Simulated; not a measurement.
**Run report: YTe, phonon calculation**

- system: YTe (Fm-3m, 2 atoms in the cell)
- method: DFT PBEsol, scalar-relativistic, plane waves, PAW

The run did not end well. It belongs to a series of runs on one base structure; here: electron-phonon coupling, resistivity and closed forms of Tc. Figures and captions count atoms from 1; the log counts them from 0 in places.

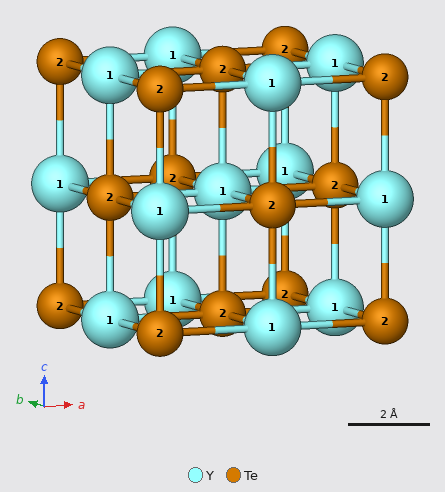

*The input geometry (ball-and-stick view of the cell 4 times as large as that of the calculation, set on its symmetry axes, seen slightly off an axis; atoms are numbered from 1 in the order of the input).*

Near neighbours in the crystal (not all of them lie inside the picture): Y has 6 Te at 3.04 Å; Te has 6 Y at 3.04 Å.

### Input
```yaml
crystal:
  lattice:
    - [0.0, 3.0393672383, 3.0393672383]
    - [3.0393672383, 0.0, 3.0393672383]
    - [3.0393672383, 3.0393672383, 0.0]
  atoms:
    - { symbol: "Y", position: [0.5, 0.5, 0.5] }
    - { symbol: Te, position: [0.0, 0.0, 0.0] }
basis:
  ecutwfc: 420
  ecutrho_ratio: 4
kpoints:
  mp_grid: { grid: [10, 10, 10] }
hamiltonian:
  xc: pbesol
scf:
  occupations: { method: methfessel_paxton, width: 0.2 }
output: {}
phonons:
  supercell: [2, 2, 2]
  qpath:
    path:
      - [[0.0, 0.0, 0.0], [0.5, 0.0, 0.5], [0.625, 0.25, 0.625]]
      - [[0.375, 0.375, 0.75], [0.0, 0.0, 0.0], [0.5, 0.5, 0.5], [0.5, 0.25, 0.75], [0.5, 0.0, 0.5]]
    npoints: 6
  electrical_resistivity: { mesh: [20, 20, 20], temperatures: [50, 100, 200, 300, 500] }
  superconductivity: { mesh: [20, 20, 20], eliashberg_equations: false }
```

Run on 8 threads of Intel Xeon @ 2.50GHz (Skylake/Cascade Lake), 189 GiB of memory available, shared host.

Launched with:
```bash
dft run input.yaml --threads 8 --pin off --max-ram 15360MiB --backend cpu --events-out ev --progress --plain --runs-dir out
```

### Log
```
Engine: dft, x86_64-unknown-linux-gnu
Pseudopotentials: kind: paw
Pseudopotential: Y, paw, valence charge 11, recommended cutoff 420 eV (normal), Y.paw
Pseudopotential: Te, paw, valence charge 16, recommended cutoff 420 eV (normal), Te.paw
Functional definition: PBEsol
  exchange = pbesol_x
  correlation = pbesol_c
Crystal: 16 atoms, lattice volume = 449.231 Å³
Basis set: ecut = 420 eV, 8801 PW (Γ), exchange–correlation on 120×120×120 points (8 copies of the dense FFT grid, shifted against one another)
Bands: 144, of which v1, the nominal top of the filled ones, is band 108 counted from 1 (107 counted from 0)
Symmetry: 384 space group operations
k-points: 10 of 125
Non-local potential: Y, projectors of the file, l = 0: 3, l = 1: 2, l = 2: 2, l = 3: 1
Non-local potential: Te, projectors of the file, l = 0: 2, l = 1: 2, l = 2: 2, l = 3: 2
PAW form: soft (Blöchl's): semilocal exchange-correlation on the pseudo side does not see the compensation charge
PAW frozen core: Y, regenerated for the run's functional, and the local potential with it (the file was generated under x = pbe(κ = 0.804, μ = 0.2195149727645171), c = pbe(β = 0.06672455060314922))
PAW frozen core: Te, regenerated for the run's functional, and the local potential with it (the file was generated under x = pbe(κ = 0.804, μ = 0.2195149727645171), c = pbe(β = 0.06672455060314922))
PAW one-centre angular grid: Y, 590 points (default); XC on 64 Gauss nodes
PAW one-centre angular grid: Te, 590 points (default); XC on 64 Gauss nodes
Initial density: handed on by an earlier stage of this run
Initial wavefunctions: those handed on with the density
Functional: x = pbesol(κ = 0.804, μ = 0.12345679012345678), c = pbesol(β = 0.046)
SCF iter   1: F=—  HF=-85594.721413 eV  |F-HF|=—  |Δ(HF+E_count)|=         —  Δρ=3.55e-8  dr2=1.98e-12  ethr=1.00e-12  ⟨swp⟩=3.0  Hψ=3584  notcnv=0
preconditioner: auto → Resta (q_TF=auto, 2.415 Å⁻¹)  ε∞=4.7  [insulator: Δε(μ)=0.145 eV  Ē_g=7.680 eV  σ=0.200 eV  W_gap=0.55  n_scr=112 (ndim 8)  ℏωp=14.9 eV  f_vac=0.000  D(μ)=8.74/eV (n_scr^D=58)  ε∞_Penn≈4.7]
SCF iter   2: F=-85594.721413 eV  HF=-85594.721413 eV  |F-HF|=0.00e0  |Δ(HF+E_count)|=  1.46e-11  S|Δr|=    0.00e0  Δρ=1.85e-8  dr2=4.67e-13  ethr=1.00e-12  ⟨swp⟩=3.0  Hψ=3063  notcnv=0
SCF 1 converged in 2 iterations: F = -85594.721413 eV  dr2 = 4.67e-13
  greatest PAW one-centre occupation: 0.998 electrons in one spin orbital (limit 2), on the Te atom at site 15 (counted from 0), in its partial waves of l = 2
phonons: the bands overlap, so this run is a metal and interpolates without the dipole-dipole term. If the crystal is really an insulator or semiconductor, its LO-TO splitting is missing
Symmetry: 8 space group operations
k-points: 18 of 125 (time reversal used)
iter 1 solved again at ethr=3.05e-9 eV; its pass at ethr=3.10e-3 eV (dr2=6.58e-6 eV) is discarded
SCF iter   1: F=—  HF=-85594.721385 eV  |F-HF|=—  |Δ(HF+E_count)|=         —  Δρ=3.84e-5  dr2=5.37e-6  ethr=3.05e-9  ⟨swp⟩=3.3  Hψ=10848  notcnv=0  defer=18
SCF iter   2: F=—  HF=-85594.721391 eV  |F-HF|=—  |Δ(HF+E_count)|=   6.44e-6  S|Δr|=    0.00e0  Δρ=1.99e-5  dr2=1.42e-6  ethr=2.49e-9  ⟨swp⟩=2.0  Hψ=3337  notcnv=0  defer=18
SCF iter   3: F=—  HF=-85594.721391 eV  |F-HF|=—  |Δ(HF+E_count)|=   3.20e-7  S|Δr|=    0.00e0  Δρ=3.07e-6  dr2=4.14e-8  ethr=6.55e-10  ⟨swp⟩=2.2  Hψ=3942  notcnv=0  defer=18
SCF iter   4: F=—  HF=-85594.721391 eV  |F-HF|=—  |Δ(HF+E_count)|=   3.00e-9  S|Δr|=    0.00e0  Δρ=5.95e-7  dr2=1.62e-9  ethr=1.92e-11  ⟨swp⟩=2.0  Hψ=3155  notcnv=0  defer=18
SCF iter   5: F=—  HF=-85594.721391 eV  |F-HF|=—  |Δ(HF+E_count)|=  1.02e-10  S|Δr|=    0.00e0  Δρ=1.46e-7  dr2=1.20e-10  ethr=1.00e-12  ⟨swp⟩=2.0  Hψ=3984  notcnv=0  defer=18
SCF iter   6: F=—  HF=-85594.721391 eV  |F-HF|=—  |Δ(HF+E_count)|=    0.00e0  S|Δr|=    0.00e0  Δρ=3.38e-8  dr2=8.54e-12  ethr=1.00e-12  ⟨swp⟩=1.0  Hψ=2213  notcnv=0  defer=18
SCF iter   7: F=-85594.721391 eV  HF=-85594.721391 eV  |F-HF|=1.46e-11  |Δ(HF+E_count)|=    0.00e0  S|Δr|=    0.00e0  Δρ=1.05e-8  dr2=4.40e-13  ethr=1.00e-12  ⟨swp⟩=5.2  Hψ=8338  notcnv=0
SCF 2 converged in 7 iterations: F = -85594.721391 eV  dr2 = 4.40e-13
  greatest PAW one-centre occupation: 0.998 electrons in one spin orbital (limit 2), on the Te atom at site 1 (counted from 0), in its partial waves of l = 2
iter 1 solved again at ethr=8.38e-9 eV; its pass at ethr=3.10e-3 eV (dr2=1.81e-5 eV) is discarded
SCF iter   1: F=—  HF=-85594.721401 eV  |F-HF|=—  |Δ(HF+E_count)|=         —  Δρ=4.32e-5  dr2=3.36e-5  ethr=8.38e-9  ⟨swp⟩=3.0  Hψ=9690  notcnv=0  defer=18
SCF iter   2: F=—  HF=-85594.721401 eV  |F-HF|=—  |Δ(HF+E_count)|=   2.39e-7  S|Δr|=    0.00e0  Δρ=2.15e-5  dr2=7.09e-6  ethr=8.38e-9  ⟨swp⟩=2.0  Hψ=2966  notcnv=0  defer=18
SCF iter   3: F=—  HF=-85594.721399 eV  |F-HF|=—  |Δ(HF+E_count)|=   1.98e-6  S|Δr|=    0.00e0  Δρ=3.78e-6  dr2=6.78e-8  ethr=3.28e-9  ⟨swp⟩=2.3  Hψ=3308  notcnv=0  defer=18
SCF iter   4: F=—  HF=-85594.721399 eV  |F-HF|=—  |Δ(HF+E_count)|=   1.95e-8  S|Δr|=    0.00e0  Δρ=8.15e-7  dr2=4.16e-9  ethr=3.14e-11  ⟨swp⟩=2.2  Hψ=4089  notcnv=0  defer=18
SCF iter   5: F=—  HF=-85594.721399 eV  |F-HF|=—  |Δ(HF+E_count)|=  7.28e-10  S|Δr|=    0.00e0  Δρ=2.32e-7  dr2=2.33e-10  ethr=1.93e-12  ⟨swp⟩=2.1  Hψ=4012  notcnv=0  defer=18
SCF iter   6: F=—  HF=-85594.721399 eV  |F-HF|=—  |Δ(HF+E_count)|=  1.46e-11  S|Δr|=    0.00e0  Δρ=5.34e-8  dr2=1.35e-11  ethr=1.00e-12  ⟨swp⟩=1.0  Hψ=2213  notcnv=0  defer=18
SCF iter   7: F=-85594.721399 eV  HF=-85594.721399 eV  |F-HF|=1.46e-11  |Δ(HF+E_count)|=  1.46e-11  S|Δr|=    0.00e0  Δρ=1.55e-8  dr2=7.86e-13  ethr=1.00e-12  ⟨swp⟩=6.0  Hψ=9666  notcnv=0
SCF 3 converged in 7 iterations: F = -85594.721399 eV  dr2 = 7.86e-13
  greatest PAW one-centre occupation: 0.998 electrons in one spin orbital (limit 2), on the Te atom at site 7 (counted from 0), in its partial waves of l = 2
SCF converged after 2 iterations
Stability not checked: this state was not tested for a lower state beside it, because cold or Methfessel-Paxton smearing, or corrected tetrahedra, fill the levels in a way that the test cannot read (fill_not_monotonic; see scf.lower_state_search)
Free energy (F): -85594.721413 eV
Harris-Foulkes:  -85594.721413 eV  (|F-HF|=0.00e0)
Internal energy: -85594.735534 eV  (E = F + TS)
E sigma→0 (E₀):  -85594.724944 eV
Entropy (-TS):   0.014121 eV (0.883 meV/atom)
Fermi energy:    12.352871 eV
--- Per-component energies (eV) ---
  E_band       = -2615.696075
  E_kinetic    = 3913.252820
  E_local      = -13855.794816  (includes V_loc(G=0)·N_el)
  E_nonlocal   = -2046.005091
  E_hartree    = 7652.505739
  E_xc         = -2377.010335
  E_vxc        = -2441.387874  (∫ρ·V_xc dr)
  E_paw        = -58873.028881  (= ΣΔE_a)
  E_vpaw       = -3490.771179  (= ΣTr[D̂ρ^β])
  E_aug_tail   = -0.001453  (compensation charges beyond the density's cutoff)
  E_ewald      = -20012.842222
  E_core_change = 4.188704  (= ΣΔE_core)
  E_smearing   = 0.014121  (= −TS)
  E_closure    = -0.000000  (closes the sum)
  Σ components = -85594.721413   (vs F -85594.721413, Δ=0.00e0)
--- Forces (eV/Å), atoms counted from 1 ---
  atom   1  Y      0.00000000    -0.00000000    -0.00000000
  atom   2  Te     0.00000000    -0.00000000    -0.00000000
  atom   3  Y      0.00000000    -0.00000000     0.00000000
  atom   4  Te     0.00000000     0.00000000    -0.00000000
  atom   5  Y      0.00000000     0.00000000    -0.00000000
  atom   6  Te     0.00000000     0.00000000    -0.00000000
  atom   7  Y      0.00000000    -0.00000000    -0.00000000
  atom   8  Te     0.00000000     0.00000000    -0.00000000
  atom   9  Y      0.00000000     0.00000000    -0.00000000
  atom  10  Te     0.00000000    -0.00000000     0.00000000
  atom  11  Y      0.00000000    -0.00000000    -0.00000000
  atom  12  Te     0.00000000    -0.00000000     0.00000000
  atom  13  Y      0.00000000    -0.00000000     0.00000000
  atom  14  Te     0.00000000     0.00000000     0.00000000
  atom  15  Y      0.00000000    -0.00000000     0.00000000
  atom  16  Te     0.00000000     0.00000000     0.00000000
  max |Σ_I F_I| component: 7.73e-28 eV/Å
--- Band table (eV; the first three rows and the last of 10) ---
  k-point 0: bands = ["-31.3227", "-31.3155", "-31.3155", "-31.3155", "-31.3155", "-31.3150", "-31.3150", "-31.3150", "-25.5039", "-25.5039", "-25.5039", "-25.5039", "-25.5039", "-25.5039", "-25.5039", "-25.5039", "-25.5031", "-25.5031", "-25.5021", "-25.5021", "-25.5021", "-25.4999", "-25.4999", "-25.4999", "-25.4749", "-25.4749", "-25.4749", "-25.4742", "-25.4742", "-25.4742", "-25.4737", "-25.4737", "-25.4737", "-25.4737", "-25.4730", "-25.4730", "-25.4730", "-25.4730", "-25.4730", "-25.4730", "-25.4730", "-25.4730", "-25.4719", "-25.4719", "-25.4719", "-25.4719", "-25.4719", "-25.4719", "-11.4991", "-11.4991", "-11.4991", "-11.4991", "-11.4607", "-11.4607", "-11.4607", "-11.3942", "-11.3942", "-11.3942", "-11.3942", "-11.3942", "-11.3942", "-11.3512", "-11.3512", "-11.3512", "-11.3512", "-11.3512", "-11.3512", "-11.3512", "-11.3512", "-11.3489", "-11.3489", "-11.3489", "-0.9956", "-0.1594", "-0.1594", "-0.1594", "0.1639", "0.1639", "0.1639", "0.1639", "5.9180", "5.9180", "5.9180", "5.9180", "7.1553", "7.1553", "7.1553", "8.1311", "8.1311", "8.1311", "8.1311", "8.1311", "8.1311", "8.1311", "8.1311", "8.9731", "8.9731", "8.9731", "8.9731", "8.9731", "8.9731", "10.1214", "10.1214", "10.1214", "10.3492", "10.3492", "10.3492", "12.0317", "12.0317", "12.0317", "12.6583", "12.6583", "13.5955", "13.5955", "13.5955", "13.8009", "13.8216", "13.8216", "13.8216", "13.8729", "13.8729", "13.8729", "13.8729", "14.1078", "14.1078", "14.1078", "14.1078", "14.1078", "14.1078", "14.1078", "14.1078", "14.2573", "14.2573", "14.2573", "14.2573", "14.9068", "14.9068", "14.9068", "14.9068", "14.9068", "14.9068", "15.6613", "15.6613", "15.6613"]
  k-point 1: bands = ["-31.3220", "-31.3162", "-31.3155", "-31.3155", "-31.3155", "-31.3150", "-31.3150", "-31.3150", "-25.5038", "-25.5038", "-25.5037", "-25.5037", "-25.5037", "-25.5035", "-25.5035", "-25.5035", "-25.5032", "-25.5032", "-25.5022", "-25.5022", "-25.5022", "-25.5003", "-25.5003", "-25.5003", "-25.4747", "-25.4747", "-25.4747", "-25.4742", "-25.4741", "-25.4741", "-25.4738", "-25.4737", "-25.4737", "-25.4737", "-25.4731", "-25.4731", "-25.4731", "-25.4731", "-25.4731", "-25.4729", "-25.4729", "-25.4729", "-25.4721", "-25.4721", "-25.4721", "-25.4721", "-25.4721", "-25.4721", "-11.4914", "-11.4914", "-11.4914", "-11.4852", "-11.4559", "-11.4559", "-11.4559", "-11.3988", "-11.3988", "-11.3988", "-11.3901", "-11.3901", "-11.3901", "-11.3637", "-11.3596", "-11.3596", "-11.3596", "-11.3553", "-11.3553", "-11.3553", "-11.3510", "-11.3510", "-11.3491", "-11.3491", "-0.9035", "-0.1306", "-0.1306", "-0.1306", "0.0262", "0.1305", "0.1305", "0.1305", "6.0775", "6.0775", "6.0775", "6.2147", "7.1416", "7.1416", "7.1416", "8.0549", "8.0549", "8.0549", "8.1971", "8.1971", "8.1971", "8.2472", "8.2472", "8.5354", "8.5354", "8.5354", "8.8723", "8.8723", "8.8723", "9.3905", "9.7545", "9.7545", "10.7590", "10.7590", "10.7590", "12.2011", "12.2011", "12.2144", "13.1539", "13.1539", "13.2236", "13.2934", "13.2934", "13.2934", "13.7720", "13.7720", "13.8138", "13.8138", "13.8138", "14.1621", "14.1621", "14.1621", "14.1933", "14.1933", "14.1933", "14.2357", "14.2357", "14.2357", "14.4296", "14.6222", "14.6222", "14.6222", "14.8275", "14.8275", "14.8275", "14.9031", "14.9031", "14.9031", "15.1365", "15.6460", "15.6460", "15.6460"]
  k-point 2: bands = ["-31.3202", "-31.3180", "-31.3153", "-31.3153", "-31.3153", "-31.3152", "-31.3152", "-31.3152", "-25.5036", "-25.5036", "-25.5033", "-25.5033", "-25.5032", "-25.5032", "-25.5032", "-25.5027", "-25.5027", "-25.5027", "-25.5025", "-25.5025", "-25.5025", "-25.5013", "-25.5013", "-25.5013", "-25.4743", "-25.4743", "-25.4743", "-25.4741", "-25.4739", "-25.4739", "-25.4739", "-25.4739", "-25.4738", "-25.4738", "-25.4735", "-25.4735", "-25.4729", "-25.4729", "-25.4729", "-25.4727", "-25.4727", "-25.4727", "-25.4725", "-25.4725", "-25.4725", "-25.4723", "-25.4723", "-25.4723", "-11.4721", "-11.4721", "-11.4721", "-11.4545", "-11.4545", "-11.4545", "-11.4483", "-11.4019", "-11.3994", "-11.3994", "-11.3994", "-11.3803", "-11.3803", "-11.3803", "-11.3794", "-11.3794", "-11.3794", "-11.3661", "-11.3661", "-11.3661", "-11.3504", "-11.3504", "-11.3497", "-11.3497", "-0.6488", "-0.2984", "-0.0535", "-0.0535", "-0.0535", "0.0460", "0.0460", "0.0460", "6.5056", "6.5056", "6.5056", "6.9772", "6.9772", "6.9772", "7.0164", "7.9190", "7.9190", "7.9190", "7.9904", "7.9904", "7.9904", "8.1480", "8.3807", "8.3807", "8.3807", "8.5877", "8.5877", "8.6352", "8.6352", "8.6352", "9.1224", "9.1224", "11.5164", "11.5164", "11.5164", "12.3966", "12.4075", "12.4075", "12.4075", "12.5843", "12.5843", "12.6907", "13.1440", "13.1440", "14.2679", "14.2679", "14.3053", "14.3053", "14.3053", "14.3131", "14.3131", "14.3131", "14.3349", "14.3349", "14.3349", "14.4852", "14.4852", "14.4852", "14.7298", "14.7298", "14.7298", "15.2198", "15.2198", "15.2198", "15.3645", "15.3645", "15.3645", "15.3878", "15.3878", "15.3878", "15.5560", "15.5560"]
  k-point 9: bands = ["-31.3190", "-31.3172", "-31.3172", "-31.3168", "-31.3150", "-31.3150", "-31.3149", "-31.3147", "-25.5036", "-25.5036", "-25.5035", "-25.5034", "-25.5034", "-25.5031", "-25.5031", "-25.5029", "-25.5029", "-25.5028", "-25.5028", "-25.5024", "-25.5017", "-25.5017", "-25.5011", "-25.5009", "-25.4744", "-25.4742", "-25.4740", "-25.4740", "-25.4739", "-25.4738", "-25.4735", "-25.4735", "-25.4735", "-25.4734", "-25.4733", "-25.4733", "-25.4732", "-25.4732", "-25.4731", "-25.4731", "-25.4730", "-25.4730", "-25.4728", "-25.4728", "-25.4725", "-25.4725", "-25.4722", "-25.4722", "-11.4570", "-11.4570", "-11.4463", "-11.4430", "-11.4430", "-11.4364", "-11.4350", "-11.4317", "-11.4117", "-11.4110", "-11.4065", "-11.4065", "-11.3838", "-11.3804", "-11.3776", "-11.3770", "-11.3770", "-11.3691", "-11.3682", "-11.3658", "-11.3658", "-11.3533", "-11.3533", "-11.3518", "-0.4866", "-0.2300", "-0.2187", "-0.2187", "0.0101", "0.0392", "0.0593", "0.0593", "6.6917", "6.6917", "6.9373", "6.9373", "6.9870", "7.0091", "7.1481", "7.5215", "7.5547", "7.8151", "7.8151", "7.9358", "8.0975", "8.1987", "8.1987", "8.2473", "8.4068", "8.4068", "8.5980", "8.5980", "8.6936", "8.7068", "8.9008", "9.0343", "11.4598", "11.8849", "12.2398", "12.2398", "12.4637", "12.4895", "13.1825", "13.2072", "13.2072", "13.3415", "13.3415", "13.4774", "13.5246", "13.5246", "13.5300", "13.5472", "13.6382", "13.7899", "13.9776", "13.9776", "14.1195", "14.2236", "14.2236", "14.2917", "14.3191", "14.3353", "14.3353", "14.4599", "14.7587", "14.7795", "14.7795", "14.8165", "14.8869", "15.1521", "15.2207", "15.4195", "15.5981", "15.5981", "15.7701", "15.7701"]
--- Phonons: 2 displaced members + reference (amplitude 0.0025 Å, Σ member SCF iterations 14) ---
  symmetry images taken by strict's conditions (phonons.symmetry_images: auto; settled by the scattering of the electrons by the phonons, which is asked for)
  ASR residual: 2.181e-4 → 0.000e0 eV/Å²; symmetrization residual: 2.962e-5 eV/Å²
  largest component of a force at the reference: 1.0e-28 eV/Å
  ASR residual per site (eV/Å²): 1.16e-4 2.18e-4
  Γ frequencies (cm⁻¹): 0.00 0.00 0.00 177.09 177.09 177.09
  density of states and harmonic sums: on the 18×18×18 q-mesh, interpolated from the force constants of a 2×2×2 supercell (no non-analytic term)
  largest difference from the sums on the solved wave vectors: F 1.05e-1 eV, S 1.37e-4 and C_V 3.21e-5 eV/K
  zero-point energy: 0.039664 eV/cell   skipped modes (ω ≤ 0): 84, of them read as no rigid motion or as one in doubt: 81 (3.771e-1 modes/cell left out, lowest -31.25 cm⁻¹)   left out of the sums: 6.29e-2 of the cell's modes: C_V's classical limit lies that fraction below 3 k_B per atom; for a crystal, a wire or a layer, F and S can be off by more, and a phonons.interpolated_qmesh denser along its periods is the remedy for the sampling
Error: electrical resistivity: the mode of lowest frequency at the wavevector [0.0000, 0.3000, -0.3000] is imaginary, -31.05 cm⁻¹ (written negative): the force constants describe an unstable lattice; relax the structure, enlarge phonons.supercell (under dfpt, kpoints.mp_grid), or, with a block electrical_resistivity or superconductivity, name a file of force constants under which the crystal is stable (phonons.electron_phonon_force_constants)
The harmonic force constants that this run solved are whole in [file]
```

### What the run reported

- outcome: ended with an error
- space group (tolerance 0.01 Å): Fm-3m (225)
- electrons treated: 216
- free energy: −85594.7214 eV
- Fermi energy: 12.353 eV
- largest force (length of the vector): under 0.001 eV/Å
- wall time: 47 s (CPU time 5.5 min)
- peak memory: 3 GiB

### Diagnosis

The run ended with an error: “electrical resistivity: the mode of lowest frequency at the wavevector [0.0000, 0.3000, -0.3000] is imaginary, -31.05 cm⁻¹ (written negative): the force constants describe an unstable lattice …”
